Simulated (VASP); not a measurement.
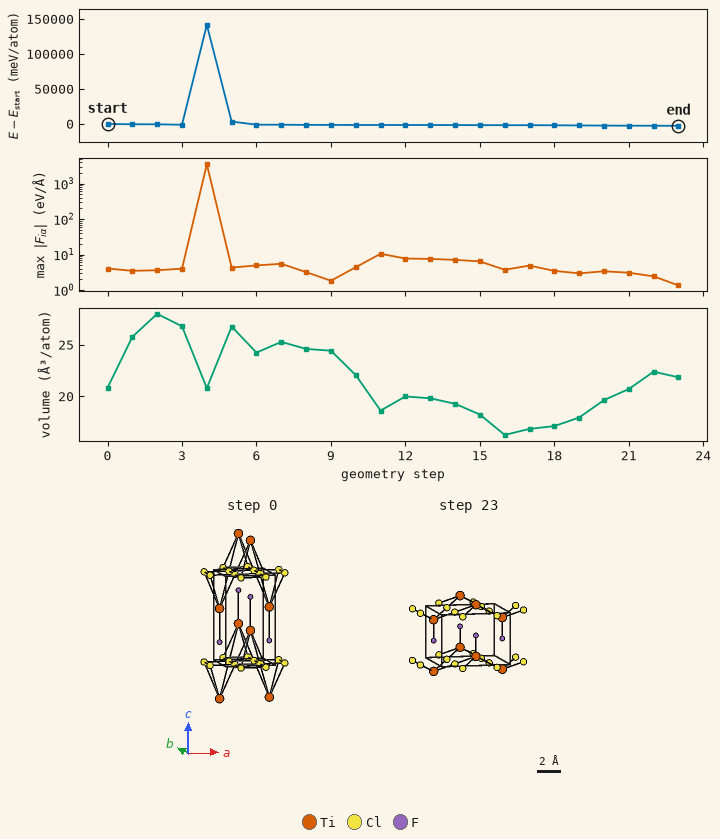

First and last geometry of a relaxation of a crystal of TiCl$_{2}$F (a generated structure, set up in Pmmn), with the history of the run. The picture is a ball-and-stick view of the cell of the calculation, seen slightly off an axis.

The run lets cell and atoms move.

These are results of Kohn-Sham DFT of a periodic cell, PBE, VASP PAW PBE potentials, recommended in VASP 6.6.1, not measurements.

Input file:
```
SYSTEM = TiCl2F
PREC = Normal ; ENCUT = 520
EDIFF = 1E-4 ; ISMEAR = 0
SIGMA = 0.15 ; LREAL = .False.
LASPH = .True. ; NELM = 60
ALGO = Fast ; ISIF = 3
LWAVE = .False. ; LCHARG = .False.
GGA = PE ; IBRION = 2
NSW = 24 ; EDIFFG = -0.08
```

Run as
```bash
cat potpaw_PBE.64/Ti_sv/POTCAR potpaw_PBE.64/Cl/POTCAR potpaw_PBE.64/F/POTCAR > POTCAR
mpirun -np 1 vasp_std > vasp.out
```

Question: Read the history and describe the run.

Answer: The relaxation stopped without meeting its thresholds, so the last structure isn't shown to be converged. The largest moves relative to the cell, 0.98 Å, are those of Ti atoms. Largest moves by element: Ti 0.98 Å, F 0.83 Å. Cl stays in place. The volume changes by +4.9 %, with a 4.500 → 6.216 Å (+38.1 %), b 4.625 → 6.123 Å (+32.4 %), c 8.010 → 4.593 Å (−42.7 %). Among the contacts that change: Cl–Ti 3.534 → 2.330 Å, F–Ti 2.981 → 1.860 Å, Cl–Cl 2.250 → 3.108 Å, Cl–Cl 2.313 → 3.062 Å. The space group stays Pmmn (No. 59). Over 23 geometry steps the energy falls by 2620 meV per atom. The largest force component goes from 4 to 1.4 eV/Å. Pressure: 11.91 GPa at the start and −3.50 GPa at the end. At step 4 the optimiser overshot: the energy rose above the start, and later steps came back. It ran on 1 thread of Intel(R) Xeon(R) Platinum 8259CL CPU @ 2.50GHz (Skylake/Cascade Lake), on a shared host.

The PBE cell relaxation behind this (8 atoms in its input) lasted 39 min of wall time on one MPI rank of Intel Xeon Platinum 8259CL (Skylake/Cascade Lake). The machine was shared with other jobs, which can slow a run.
